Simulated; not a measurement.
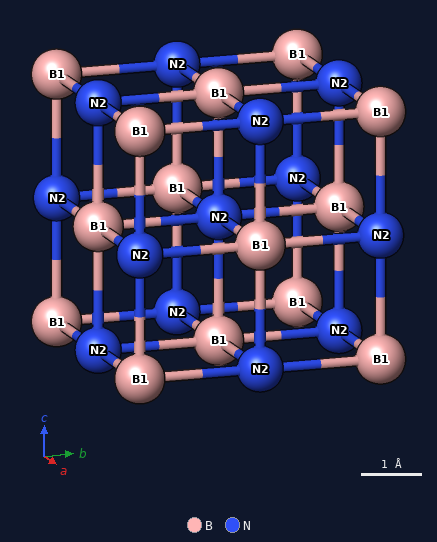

Fig. 1: The input geometry (ball-and-stick view of the cell 4 times as large as that of the calculation, set on its symmetry axes, seen slightly off an axis; atoms are numbered from 1 in the order of the input).

**Run report: BN, geometry relaxation (part 1 of 2)**

- system: BN (Fm-3m, 2 atoms in the cell)
- method: DFT, PBE, PAW with the program's default frozen-core files, scalar-relativistic, no spin polarisation

The structure was built on a prototype by a generator; it need not be a known phase. It belongs to a series of runs on one base structure; here: cell relaxed at zero pressure. Figures and captions count atoms from 1; the log counts them from 0 in places.

## Input file
```yaml
crystal:
  lattice:
    - [0.0, 2.15443469, 2.15443469]
    - [2.15443469, 0.0, 2.15443469]
    - [2.15443469, 2.15443469, 0.0]
  atoms:
    - { symbol: B, position: [0.0, 0.0, 0.0] }
    - { symbol: "N", position: [0.5, 0.5, 0.5] }
kpoints:
  mp_grid: { grid: [16, 16, 16] }
scf:
  occupations: { method: fermi_dirac, width: 0.05 }
hamiltonian:
  xc: pbe
  pseudopotentials: { kind: paw }
output:
  forces: true
  stress: true
  write_density: true
  write_potential: true
  elf: true
  volumetric_format: npy
relax:
  f_tol: 0.005
  max_steps: 40
  cell: {}
```

Launch command:
```bash
dft run input.yaml --threads 1 --pin off --max-ram 3584MiB --backend cpu --events-out ev --progress --plain --runs-dir out
```

## Output
```
Engine: dft, aarch64-unknown-linux-gnu
Pseudopotentials: kind: paw
Pseudopotential: B, paw, valence charge 3, recommended cutoff 420 eV (normal), B.paw
Pseudopotential: N, paw, valence charge 5, recommended cutoff 420 eV (normal), N.paw
Functional definition: PBE
  parameter kappa = 0.804
  parameter beta = 0.06672455060314922
  exchange = pbe_x(kappa = kappa, mu = beta*pi^2/3)
  correlation = pbe_c(beta = beta)
Crystal: 2 atoms, lattice volume = 20.000 Å³
Basis set: ecut = 420 eV, 387 PW (Γ), exchange–correlation on 48×48×48 points (8 copies of the dense FFT grid, shifted against one another)
Bands: 8, of which v1, the nominal top of the filled ones, is band 4 counted from 1 (3 counted from 0)
Symmetry: 48 space group operations
Space group: Fm-3m (ITA 225), of the structure as read, at distance tolerance 2.7e-5 Å
k-points: 145 of 4096
Non-local potential: B, projectors of the file, l = 0: 2, l = 1: 2, l = 2: 1
Non-local potential: N, projectors of the file, l = 0: 2, l = 1: 2, l = 2: 1
PAW form: soft (Blöchl's): semilocal exchange-correlation on the pseudo side does not see the compensation charge
PAW one-centre angular grid: B, 110 points (default); XC on 64 Gauss nodes
PAW one-centre angular grid: N, 110 points (default); XC on 64 Gauss nodes
Initial density: superposition of atomic densities (neutral atoms: chi_scale 0, normalization atom), corrected by the library's trained network
Initial wavefunctions: pseudopotential atomic-orbital guess
Functional: x = pbe(κ = 0.804, μ = 0.2195149727645171), c = pbe(β = 0.06672455060314922)
SCF iter   1: F=—  HF=-535.659719 eV  |F-HF|=—  |Δ(HF+E_count)|=         —  Δρ=6.80e-3  dr2=1.19e-2  ethr=1.77e-3  ⟨swp⟩=4.3  Hψ=7197  notcnv=0
preconditioner: auto → none  [metal: Δε(μ)=0.022 eV  Ē_g=11.108 eV  σ=0.050 eV  W_gap=0.11  n_scr=0 (ndim 8)  ℏωp=23.5 eV  f_vac=0.000  D(μ)=0.84/eV (n_scr^D=8)]
SCF iter   2: F=—  HF=-535.657369 eV  |F-HF|=—  |Δ(HF+E_count)|=   2.35e-3  Δρ=2.89e-3  dr2=2.13e-3  ethr=1.49e-4  ⟨swp⟩=1.0  Hψ=2320  notcnv=0
SCF iter   3: F=—  HF=-535.657085 eV  |F-HF|=—  |Δ(HF+E_count)|=   2.85e-4  Δρ=2.53e-4  dr2=1.01e-5  ethr=2.66e-5  ⟨swp⟩=1.0  Hψ=1160  notcnv=0
SCF iter   4: F=—  HF=-535.657088 eV  |F-HF|=—  |Δ(HF+E_count)|=   3.71e-6  Δρ=2.79e-5  dr2=8.85e-8  ethr=1.26e-7  ⟨swp⟩=2.1  Hψ=1577  notcnv=0
iter 5 did not close the SCF: its close was put off for the readings that it lacked (scf_convergence_deferred on its scf_iter line)
SCF iter   5: F=-535.657088 eV  HF=-535.657088 eV  |F-HF|=1.00e-10  |Δ(HF+E_count)|=   9.84e-8  Δρ=4.42e-6  dr2=3.52e-9  ethr=1.11e-9  ⟨swp⟩=2.1  Hψ=1739  notcnv=0
SCF iter   6: F=-535.657088 eV  HF=-535.657088 eV  |F-HF|=2.05e-12  |Δ(HF+E_count)|=   1.24e-9  Δρ=1.89e-7  dr2=3.96e-12  ethr=4.40e-11  ⟨swp⟩=4.0  Hψ=4928  notcnv=0
SCF 1 converged in 6 iterations: F = -535.657088 eV  dr2 = 3.96e-12
  greatest PAW one-centre occupation: 0.809 electrons in one spin orbital (limit 2), on the N atom at site 1 (counted from 0), in its partial waves of l = 0
relax step   1: F+E_penalty+E_count = -535.65708833 eV  Δ(F+E_penalty+E_count) = +0.000e0 eV  max|allowed force component| = 3.599e-30 eV/Å  Δτ_max = 0.0000 Å  P = -60.489 GPa  Ω = 20.000 Å³  (6 SCF iters, accepted)
Crystal: 2 atoms, lattice volume = 17.215 Å³
Basis set: ecut = 420 eV, 331 PW (Γ), exchange–correlation on 48×48×48 points (8 copies of the dense FFT grid, shifted against one another)
Initial density: handed on by an earlier stage of this run
Initial wavefunctions: those handed on with the density
iter 1 solved again at ethr=1.47e-3 eV; its pass at ethr=3.10e-3 eV (dr2=1.17e-1 eV) is discarded
SCF iter   1: F=—  HF=-536.783569 eV  |F-HF|=—  |Δ(HF+E_count)|=         —  Δρ=2.44e-2  dr2=1.17e-1  ethr=1.47e-3  ⟨swp⟩=1.0  Hψ=9317  notcnv=0
preconditioner: auto → none  [metal: Δε(μ)=0.031 eV  Ē_g=12.550 eV  σ=0.050 eV  W_gap=0.15  n_scr=0 (ndim 8)  ℏωp=25.3 eV  f_vac=0.000  D(μ)=0.46/eV (n_scr^D=0)]
SCF iter   2: F=—  HF=-536.764099 eV  |F-HF|=—  |Δ(HF+E_count)|=   1.95e-2  Δρ=1.06e-2  dr2=2.27e-2  ethr=1.47e-3  ⟨swp⟩=1.9  Hψ=1460  notcnv=0
SCF iter   3: F=—  HF=-536.760116 eV  |F-HF|=—  |Δ(HF+E_count)|=   3.98e-3  Δρ=8.09e-4  dr2=5.74e-5  ethr=2.83e-4  ⟨swp⟩=2.2  Hψ=1771  notcnv=0
SCF iter   4: F=—  HF=-536.760157 eV  |F-HF|=—  |Δ(HF+E_count)|=   4.11e-5  Δρ=4.90e-5  dr2=3.82e-7  ethr=7.18e-7  ⟨swp⟩=2.4  Hψ=1666  notcnv=0
iter 5 did not close the SCF: its close was put off for the readings that it lacked (scf_convergence_deferred on its scf_iter line)
SCF iter   5: F=-536.760157 eV  HF=-536.760157 eV  |F-HF|=1.71e-9  |Δ(HF+E_count)|=   1.10e-7  Δρ=7.33e-6  dr2=4.70e-9  ethr=4.78e-9  ⟨swp⟩=2.0  Hψ=1590  notcnv=0
SCF iter   6: F=-536.760157 eV  HF=-536.760157 eV  |F-HF|=7.30e-11  |Δ(HF+E_count)|=   3.32e-9  Δρ=8.69e-7  dr2=6.96e-11  ethr=5.87e-11  ⟨swp⟩=4.2  Hψ=5181  notcnv=0
SCF 2 converged in 6 iterations: F = -536.760157 eV  dr2 = 6.96e-11
  greatest PAW one-centre occupation: 0.797 electrons in one spin orbital (limit 2), on the N atom at site 1 (counted from 0), in its partial waves of l = 0
relax step   2: F+E_penalty+E_count = -536.76015679 eV  Δ(F+E_penalty+E_count) = -1.103e0 eV  max|allowed force component| = 1.832e-30 eV/Å  Δτ_max = 0.0000 Å  P = -64.553 GPa  Ω = 17.215 Å³  energy of the carried Pulay correction = +1.075e-2 eV  (6 SCF iters, dr2 threshold 2.00e-7 eV, accepted)
Crystal: 2 atoms, lattice volume = 14.702 Å³
Basis set: ecut = 420 eV, 283 PW (Γ), exchange–correlation on 48×48×48 points (8 copies of the dense FFT grid, shifted against one another)
iter 1 solved again at ethr=1.45e-3 eV; its pass at ethr=3.10e-3 eV (dr2=1.16e-1 eV) is discarded
SCF iter   1: F=—  HF=-537.795161 eV  |F-HF|=—  |Δ(HF+E_count)|=         —  Δρ=2.79e-2  dr2=1.16e-1  ethr=1.45e-3  ⟨swp⟩=1.0  Hψ=9507  notcnv=0
preconditioner: auto → none  [metal: Δε(μ)=0.029 eV  Ē_g=14.268 eV  σ=0.050 eV  W_gap=0.14  n_scr=0 (ndim 8)  ℏωp=27.4 eV  f_vac=0.000  D(μ)=0.20/eV (n_scr^D=0)]
SCF iter   2: F=—  HF=-537.772865 eV  |F-HF|=—  |Δ(HF+E_count)|=   2.23e-2  Δρ=1.16e-2  dr2=2.07e-2  ethr=1.45e-3  ⟨swp⟩=2.0  Hψ=1557  notcnv=0
SCF iter   3: F=—  HF=-537.768997 eV  |F-HF|=—  |Δ(HF+E_count)|=   3.87e-3  Δρ=1.08e-3  dr2=6.89e-5  ethr=2.58e-4  ⟨swp⟩=2.6  Hψ=1903  notcnv=0
SCF iter   4: F=—  HF=-537.769041 eV  |F-HF|=—  |Δ(HF+E_count)|=   4.38e-5  Δρ=1.55e-4  dr2=4.02e-6  ethr=8.61e-7  ⟨swp⟩=2.1  Hψ=1566  notcnv=0
iter 5 did not close the SCF: its close was put off for the readings that it lacked (scf_convergence_deferred on its scf_iter line)
SCF iter   5: F=-537.769040 eV  HF=-537.769040 eV  |F-HF|=6.04e-8  |Δ(HF+E_count)|=   8.87e-7  Δρ=2.27e-5  dr2=8.16e-8  ethr=5.02e-8  ⟨swp⟩=1.0  Hψ=1161  notcnv=0
SCF iter   6: F=-537.769040 eV  HF=-537.769040 eV  |F-HF|=6.17e-11  |Δ(HF+E_count)|=   2.00e-8  Δρ=6.20e-7  dr2=1.07e-11  ethr=1.02e-9  ⟨swp⟩=5.2  Hψ=5399  notcnv=0
SCF 3 converged in 6 iterations: F = -537.769040 eV  dr2 = 1.07e-11
  greatest PAW one-centre occupation: 0.788 electrons in one spin orbital (limit 2), on the N atom at site 1 (counted from 0), in its partial waves of l = 0
relax step   3: F+E_penalty+E_count = -537.76903981 eV  Δ(F+E_penalty+E_count) = -1.009e0 eV  max|allowed force component| = 1.430e-30 eV/Å  Δτ_max = 0.0000 Å  P = -60.977 GPa  Ω = 14.702 Å³  energy of the carried Pulay correction = +2.195e-2 eV  (6 SCF iters, dr2 threshold 2.00e-7 eV, accepted)
Crystal: 2 atoms, lattice volume = 12.446 Å³
Basis set: ecut = 420 eV, 259 PW (Γ), exchange–correlation on 48×48×48 points (8 copies of the dense FFT grid, shifted against one another)
iter 1 solved again at ethr=1.34e-3 eV; its pass at ethr=3.10e-3 eV (dr2=1.07e-1 eV) is discarded
SCF iter   1: F=—  HF=-538.556166 eV  |F-HF|=—  |Δ(HF+E_count)|=         —  Δρ=3.12e-2  dr2=1.07e-1  ethr=1.34e-3  ⟨swp⟩=1.0  Hψ=9819  notcnv=0
preconditioner: auto → none  [insulator: Δε(μ)=0.459 eV  Ē_g=16.375 eV  σ=0.050 eV  W_gap=0.96  n_scr=0 (ndim 8)  ℏωp=29.8 eV  f_vac=0.000  D(μ)=0.00/eV (n_scr^D=0)  ε∞_Penn≈4.3]
SCF iter   2: F=—  HF=-538.531971 eV  |F-HF|=—  |Δ(HF+E_count)|=   2.42e-2  Δρ=1.22e-2  dr2=1.70e-2  ethr=1.34e-3  ⟨swp⟩=2.0  Hψ=1606  notcnv=0
SCF iter   3: F=—  HF=-538.528311 eV  |F-HF|=—  |Δ(HF+E_count)|=   3.66e-3  Δρ=1.44e-3  dr2=1.30e-4  ethr=2.12e-4  ⟨swp⟩=3.0  Hψ=2122  notcnv=0
SCF iter   4: F=—  HF=-538.528355 eV  |F-HF|=—  |Δ(HF+E_count)|=   4.46e-5  Δρ=1.44e-4  dr2=1.70e-6  ethr=1.63e-6  ⟨swp⟩=2.0  Hψ=1744  notcnv=0
iter 5 did not close the SCF: its close was put off for the readings that it lacked (scf_convergence_deferred on its scf_iter line)
SCF iter   5: F=-538.528355 eV  HF=-538.528355 eV  |F-HF|=6.42e-10  |Δ(HF+E_count)|=   4.60e-7  Δρ=6.69e-6  dr2=2.00e-9  ethr=2.13e-8  ⟨swp⟩=2.2  Hψ=1671  notcnv=0
SCF iter   6: F=-538.528355 eV  HF=-538.528355 eV  |F-HF|=9.09e-13  |Δ(HF+E_count)|=  8.80e-10  Δρ=4.40e-7  dr2=8.85e-12  ethr=2.49e-11  ⟨swp⟩=4.2  Hψ=5272  notcnv=0
SCF 4 converged in 6 iterations: F = -538.528355 eV  dr2 = 8.85e-12
  greatest PAW one-centre occupation: 0.784 electrons in one spin orbital (limit 2), on the N atom at site 1 (counted from 0), in its partial waves of l = 0
relax step   4: F+E_penalty+E_count = -538.52835497 eV  Δ(F+E_penalty+E_count) = -7.593e-1 eV  max|allowed force component| = 2.769e-30 eV/Å  Δτ_max = 0.0000 Å  P = -40.839 GPa  Ω = 12.446 Å³  energy of the carried Pulay correction = +3.347e-2 eV  (6 SCF iters, dr2 threshold 2.00e-7 eV, accepted)
Crystal: 2 atoms, lattice volume = 10.777 Å³
Basis set: ecut = 420 eV, 181 PW (Γ), exchange–correlation on 48×48×48 points (8 copies of the dense FFT grid, shifted against one another)
iter 1 solved again at ethr=8.79e-4 eV; its pass at ethr=3.10e-3 eV (dr2=7.03e-2 eV) is discarded
SCF iter   1: F=—  HF=-538.797554 eV  |F-HF|=—  |Δ(HF+E_count)|=         —  Δρ=2.90e-2  dr2=7.05e-2  ethr=8.79e-4  ⟨swp⟩=1.0  Hψ=9606  notcnv=0
preconditioner: auto → none  [insulator: Δε(μ)=1.389 eV  Ē_g=18.434 eV  σ=0.050 eV  W_gap=1.00  n_scr=0 (ndim 8)  ℏωp=32.0 eV  f_vac=0.000  D(μ)=0.00/eV (n_scr^D=0)  ε∞_Penn≈4.0]
SCF iter   2: F=—  HF=-538.780348 eV  |F-HF|=—  |Δ(HF+E_count)|=   1.72e-2  Δρ=1.11e-2  dr2=1.03e-2  ethr=8.79e-4  ⟨swp⟩=2.1  Hψ=1673  notcnv=0
SCF iter   3: F=—  HF=-538.778185 eV  |F-HF|=—  |Δ(HF+E_count)|=   2.16e-3  Δρ=1.39e-3  dr2=9.02e-5  ethr=1.29e-4  ⟨swp⟩=2.9  Hψ=2214  notcnv=0
SCF iter   4: F=—  HF=-538.778225 eV  |F-HF|=—  |Δ(HF+E_count)|=   3.98e-5  Δρ=1.33e-4  dr2=1.14e-6  ethr=1.13e-6  ⟨swp⟩=2.1  Hψ=1741  notcnv=0
iter 5 did not close the SCF: its close was put off for the readings that it lacked (scf_convergence_deferred on its scf_iter line)
SCF iter   5: F=-538.778224 eV  HF=-538.778224 eV  |F-HF|=5.10e-10  |Δ(HF+E_count)|=   3.25e-7  Δρ=3.92e-6  dr2=4.23e-10  ethr=1.43e-8  ⟨swp⟩=2.4  Hψ=1685  notcnv=0
SCF iter   6: F=-538.778224 eV  HF=-538.778224 eV  |F-HF|=1.59e-12  |Δ(HF+E_count)|=  6.08e-10  Δρ=2.48e-7  dr2=1.10e-12  ethr=5.29e-12  ⟨swp⟩=4.1  Hψ=5111  notcnv=0
SCF 5 converged in 6 iterations: F = -538.778224 eV  dr2 = 1.10e-12
  greatest PAW one-centre occupation: 0.787 electrons in one spin orbital (limit 2), on the N atom at site 1 (counted from 0), in its partial waves of l = 0
relax step   5: F+E_penalty+E_count = -538.77822420 eV  Δ(F+E_penalty+E_count) = -2.499e-1 eV  max|allowed force component| = 1.269e-29 eV/Å  Δτ_max = 0.0000 Å  P = -0.054 GPa  Ω = 10.777 Å³  energy of the carried Pulay correction = +4.306e-2 eV  (6 SCF iters, dr2 threshold 2.00e-7 eV, accepted)
Crystal: 2 atoms, lattice volume = 10.776 Å³
iter 1 solved again at ethr=1.04e-9 eV; its pass at ethr=3.10e-3 eV (dr2=8.36e-8 eV) is discarded
SCF iter   1: F=—  HF=-538.778234 eV  |F-HF|=—  |Δ(HF+E_count)|=         —  Δρ=3.11e-5  dr2=8.07e-8  ethr=1.04e-9  ⟨swp⟩=1.0  Hψ=8323  notcnv=0
preconditioner: auto → none  [insulator: Δε(μ)=1.165 eV  Ē_g=18.404 eV  σ=0.050 eV  W_gap=1.00  n_scr=0 (ndim 8)  ℏωp=32.0 eV  f_vac=0.000  D(μ)=0.00/eV (n_scr^D=0)  ε∞_Penn≈4.0]
SCF iter   2: F=—  HF=-538.778234 eV  |F-HF|=—  |Δ(HF+E_count)|=   1.30e-7  Δρ=1.21e-5  dr2=1.23e-8  ethr=1.01e-9  ⟨swp⟩=1.0  Hψ=1176  notcnv=0
iter 3 did not close the SCF: its close was put off for the readings that it lacked (scf_convergence_deferred on its scf_iter line)
SCF iter   3: F=-538.778234 eV  HF=-538.778234 eV  |F-HF|=3.75e-11  |Δ(HF+E_count)|=   2.36e-9  Δρ=1.44e-6  dr2=9.25e-11  ethr=1.54e-10  ⟨swp⟩=2.0  Hψ=1672  notcnv=0
iter 4 did not close the SCF: its close was put off for the readings that it lacked (scf_convergence_deferred on its scf_iter line)
SCF iter   4: F=-538.778234 eV  HF=-538.778234 eV  |F-HF|=4.55e-13  |Δ(HF+E_count)|=  4.89e-11  Δρ=1.11e-7  dr2=7.22e-13  ethr=1.16e-12  ⟨swp⟩=2.0  Hψ=1712  notcnv=0
iter 5 did not close the SCF: its close was put off for the readings that it lacked (scf_convergence_deferred on its scf_iter line)
SCF iter   5: F=-538.778234 eV  HF=-538.778234 eV  |F-HF|=0.00e0  |Δ(HF+E_count)|=  1.14e-13  Δρ=5.89e-9  dr2=9.73e-16  ethr=1.00e-12  ⟨swp⟩=1.0  Hψ=1160  notcnv=0
iter 6 did not close the SCF: its close was put off for the readings that it lacked (scf_convergence_deferred on its scf_iter line)
SCF iter   6: F=-538.778234 eV  HF=-538.778234 eV  |F-HF|=1.14e-13  |Δ(HF+E_count)|=    0.00e0  Δρ=7.70e-10  dr2=1.61e-17  ethr=1.00e-12  ⟨swp⟩=1.0  Hψ=1160  notcnv=0
SCF iter   7: F=-538.778234 eV  HF=-538.778234 eV  |F-HF|=1.14e-13  |Δ(HF+E_count)|=    0.00e0  Δρ=1.58e-10  dr2=1.07e-18  ethr=1.00e-12  ⟨swp⟩=1.5  Hψ=2995  notcnv=0
SCF 6 converged in 7 iterations: F = -538.778234 eV  dr2 = 1.07e-18
relax step   6: F+E_penalty+E_count = -538.77823357 eV  Δ(F+E_penalty+E_count) = -9.368e-6 eV  max|allowed force component| = 1.865e-30 eV/Å  Δτ_max = 0.0000 Å  P = -0.001 GPa  Ω = 10.776 Å³  energy of the carried Pulay correction = +4.307e-2 eV  (7 SCF iters, accepted)
Basis set: ecut = 420 eV, 181 PW (Γ), exchange–correlation on 36×36×36 points (8 copies of the dense FFT grid, shifted against one another)
Initial wavefunctions: pseudopotential atomic-orbital guess (no wavefunctions were taken with the density)
iter 1 solved again at ethr=1.12e-7 eV; its pass at ethr=3.10e-3 eV (dr2=9.00e-6 eV) is discarded
SCF iter   1: F=—  HF=-538.770961 eV  |F-HF|=—  |Δ(HF+E_count)|=         —  Δρ=8.39e-4  dr2=9.06e-6  ethr=1.12e-7  ⟨swp⟩=2.2  Hψ=10495  notcnv=0
preconditioner: auto → none  [insulator: Δε(μ)=1.163 eV  Ē_g=18.404 eV  σ=0.050 eV  W_gap=1.00  n_scr=0 (ndim 8)  ℏωp=32.0 eV  f_vac=0.000  D(μ)=0.00/eV (n_scr^D=0)  ε∞_Penn≈4.0]
SCF iter   2: F=—  HF=-538.770984 eV  |F-HF|=—  |Δ(HF+E_count)|=   2.32e-5  Δρ=4.12e-4  dr2=1.93e-6  ethr=1.12e-7  ⟨swp⟩=2.0  Hψ=1740  notcnv=0
SCF iter   3: F=—  HF=-538.770991 eV  |F-HF|=—  |Δ(HF+E_count)|=   7.06e-6  Δρ=2.49e-5  dr2=1.01e-8  ethr=2.42e-8  ⟨swp⟩=2.0  Hψ=1740  notcnv=0
SCF iter   4: F=—  HF=-538.770992 eV  |F-HF|=—  |Δ(HF+E_count)|=   9.10e-7  Δρ=1.81e-6  dr2=1.21e-10  ethr=1.26e-10  ⟨swp⟩=2.2  Hψ=1707  notcnv=0
iter 5 did not close the SCF: its close was put off for the readings that it lacked (scf_convergence_deferred on its scf_iter line)
SCF iter   5: F=-538.770992 eV  HF=-538.770992 eV  |F-HF|=2.27e-13  |Δ(HF+E_count)|=  8.47e-11  Δρ=9.69e-8  dr2=5.84e-13  ethr=1.52e-12  ⟨swp⟩=2.4  Hψ=1781  notcnv=0
SCF iter   6: F=-538.770992 eV  HF=-538.770992 eV  |F-HF|=1.14e-13  |Δ(HF+E_count)|=  2.27e-13  Δρ=5.11e-9  dr2=1.83e-15  ethr=1.00e-12  ⟨swp⟩=3.0  Hψ=3991  notcnv=0
SCF 7 converged in 6 iterations: F = -538.770992 eV  dr2 = 1.83e-15
relax step   7: F+E_penalty+E_count = -538.77099235 eV  Δ(F+E_penalty+E_count) = +7.241e-3 eV  max|allowed force component| = 3.386e-30 eV/Å  Δτ_max = 0.0000 Å  P = -0.874 GPa  Ω = 10.776 Å³  stress off target by 8.74e-1 GPa  SCF on the basis re-selected at this cell (its energy is not comparable with the rows above)  (6 SCF iters)
basis re-selected at this cell: Δ(F+E_penalty+E_count) = +7.241e-3 eV, ΔP = -0.873 GPa vs the last step (what re-selecting the basis moved, of the pressure what is left beyond the Pulay correction that the steps carried, after the strain that the cell walked since its last selection, with what the two solves' SCF thresholds leave and, on support functions, any second-order correction that the steps lacked; it is no measure of the basis error at this ecutwfc). The dense FFT grid was sized anew with the basis: this SCF ran on 18×18×18 points, the steps before it on 24×24×24, so part of this shift can come from that change (see relax.cell in the input reference). This SCF's stress stands 8.74e-1 GPa from its target on what of the cell is left free (relax.cell.stress_tol is 5.00e-2 GPa) and its largest allowed force component is 3.39e-30 eV/Å (relax.f_tol is 5.00e-3 eV/Å): not within both, so this SCF does not close the relaxation
```

A run of the calculation behind this (2 atoms in its input) took 14 s on one thread of Arm Neoverse V1, with a peak memory of 0.3 GiB. The host was shared with other jobs. The program was a development build.
